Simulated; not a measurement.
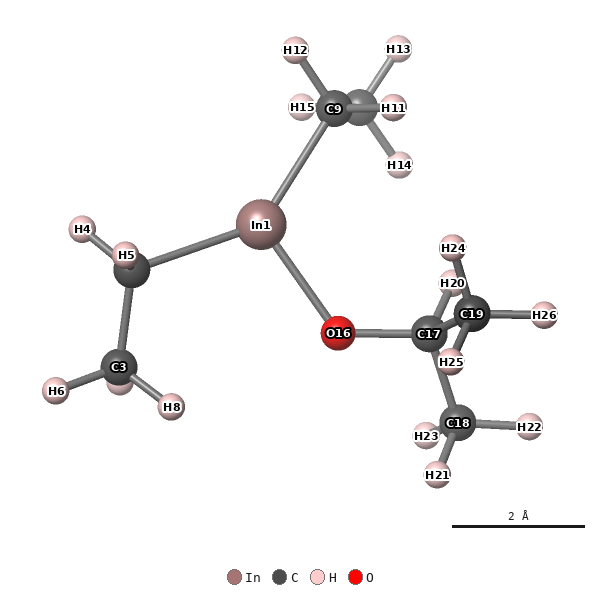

**Figure 1.** The structure as given in the input (ball-and-stick view, seen at a tilt; atoms are numbered from 1 in the order of the input). Sticks mark near contacts.

# What a change does: single-point calculation on C$_{7}$H$_{17}$InO

System: C$_{7}$H$_{17}$InO (InEt2(OiPr)).
Method of the first run: RKS PBE-D4/def2-TZVP.

The geometry comes from this level: PBE0-D4/def2-SVP. Text and figures count atoms from 1; the logs count them from 0 in places.

**The input, the first run**
```yaml
crystal:
  periodic: [false, false, false]
  atoms:
    - {symbol: In, position_ang: [0.850131, 0.957054, 0.231659]}
    - {symbol: C, position_ang: [2.959806, 0.651957, 0.596693]}
    - {symbol: C, position_ang: [3.279214, -0.782682, 0.997233]}
    - {symbol: H, position_ang: [3.308481, 1.379663, 1.346609]}
    - {symbol: H, position_ang: [3.461371, 0.922064, -0.348731]}
    - {symbol: H, position_ang: [4.367930, -0.950764, 1.065325]}
    - {symbol: H, position_ang: [2.850627, -1.038599, 1.978945]}
    - {symbol: H, position_ang: [2.869701, -1.507302, 0.277740]}
    - {symbol: C, position_ang: [-0.699953, 2.478541, 0.204361]}
    - {symbol: C, position_ang: [-1.667812, 2.377093, 1.379608]}
    - {symbol: H, position_ang: [-1.232389, 2.352019, -0.753071]}
    - {symbol: H, position_ang: [-0.215762, 3.467468, 0.172293]}
    - {symbol: H, position_ang: [-2.460743, 3.142526, 1.317850]}
    - {symbol: H, position_ang: [-2.171732, 1.397724, 1.418361]}
    - {symbol: H, position_ang: [-1.163524, 2.520231, 2.349428]}
    - {symbol: O, position_ang: [0.118262, -0.881617, -0.223946]}
    - {symbol: C, position_ang: [-1.165095, -1.144422, -0.704735]}
    - {symbol: C, position_ang: [-1.539392, -2.573653, -0.339140]}
    - {symbol: C, position_ang: [-1.234581, -0.915766, -2.210970]}
    - {symbol: H, position_ang: [-1.919578, -0.471586, -0.234197]}
    - {symbol: H, position_ang: [-0.826382, -3.274711, -0.801695]}
    - {symbol: H, position_ang: [-2.556099, -2.831856, -0.675805]}
    - {symbol: H, position_ang: [-1.485250, -2.710548, 0.751166]}
    - {symbol: H, position_ang: [-0.997475, 0.132995, -2.455950]}
    - {symbol: H, position_ang: [-0.496369, -1.556023, -2.720092]}
    - {symbol: H, position_ang: [-2.233370, -1.139816, -2.618950]}
basis:
  gaussian: {orbitals: def2-TZVP, initial_orbitals: start.molden}
hamiltonian: {xc: pbe, dispersion: d4}
scf: {omitted_lower_state_checks: [starts]}
output: {orbitals: {seedname: orbitals}}
```

Command:
```bash
dft run in.yaml --threads 4 --pin off --events-out ev --progress --plain --max-ram 6963MiB
```

Hardware: 4 threads of Arm Neoverse V1, 23 GiB of memory available, shared host.

**Output (the first run)**
```
Functional definition: PBE
  parameter kappa = 0.804
  parameter beta = 0.06672455060314922
  exchange = pbe_x(kappa = kappa, mu = beta*pi^2/3)
  correlation = pbe_c(beta = beta)
these checks for a lower state are left out or cut short: starts
2547 factors; their error is unknown
mean field evaluation 1: about -14748.2832 eV, gradient 1.2e1 eV
mean field evaluation 2: about -14748.4991 eV, gradient 2.3e-1 eV
mean field evaluation 4: about -14748.4129 eV, gradient 1.6e-3 eV
mean field -14748.41286309 eV, -541.9941758854 hartree, gradient 1.5e-5 eV, S^2 0.000000; 0 other end points of the search recorded, 0 dependent functions left out
reference -14748.41294152 eV, -541.9941787674 hartree; 44, 44 occupied and 356, 356 virtual orbitals, 2547 factors
Total energy: -14748.99722880 eV, -542.0156509290 hartree
Checks for a lower state left out: starts
```

For the second run the input was changed thus:
```diff
-hamiltonian: {xc: pbe, dispersion: d4}
+hamiltonian: {xc: pbe0, dispersion: d4}
```

How does the second run compare with the first run?

The total energies belong to different models, so their difference says nothing on which is more stable or more accurate. The HOMO goes from −5.41 to −6.74 eV. The LUMO goes from −1.61 to −0.91 eV. On the same kind of shared host the second run took about 1.8 times as long.

**Output (the second run)**
```
Functional definition: PBE0
  parameter a = 0.25
  parameter kappa = 0.804
  parameter beta = 0.06672455060314922
  exchange = (1 - a)*pbe_x(kappa = kappa, mu = beta*pi^2/3) + a*exact_x
  correlation = pbe_c(beta = beta)
these checks for a lower state are left out or cut short: starts
2640 factors; their error is unknown
mean field evaluation 1: about -14744.9841 eV, gradient 1.5e2 eV
mean field evaluation 2: about -14749.6980 eV, gradient 4.7e0 eV
mean field evaluation 4: about -14749.7613 eV, gradient 7.4e-1 eV
mean field evaluation 8: about -14749.7622 eV, gradient 8.5e-6 eV
mean field -14749.76215543 eV, -542.0437614640 hartree, gradient 8.5e-6 eV, S^2 0.000000; 0 other end points of the search recorded, 0 dependent functions left out
reference -14749.76221142 eV, -542.0437635216 hartree; 44, 44 occupied and 356, 356 virtual orbitals, 2640 factors
Total energy: -14750.26530548 eV, -542.0622518873 hartree
Checks for a lower state left out: starts
```

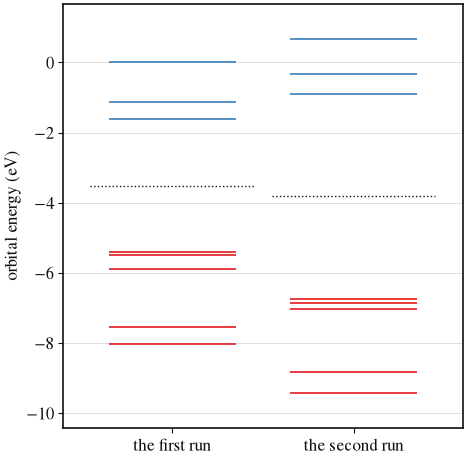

**Figure 2.** The five highest filled and three lowest empty orbital energies of the two runs; the dotted lines part filled from empty levels. The HOMO–LUMO gap is 3.80 eV in the first run and 5.83 eV in the second run.

**The two runs side by side**

| quantity | the first run | the second run |
| --- | --- | --- |
| outcome | converged | converged |
| total energy (hartree) | −542.015651 | −542.062252 |
| HOMO (eV) | −5.41 | −6.74 |
| LUMO (eV) | −1.61 | −0.91 |
| basis functions | 400 | 400 |
| wall time (shared host) | 8.5 s | 16 s |
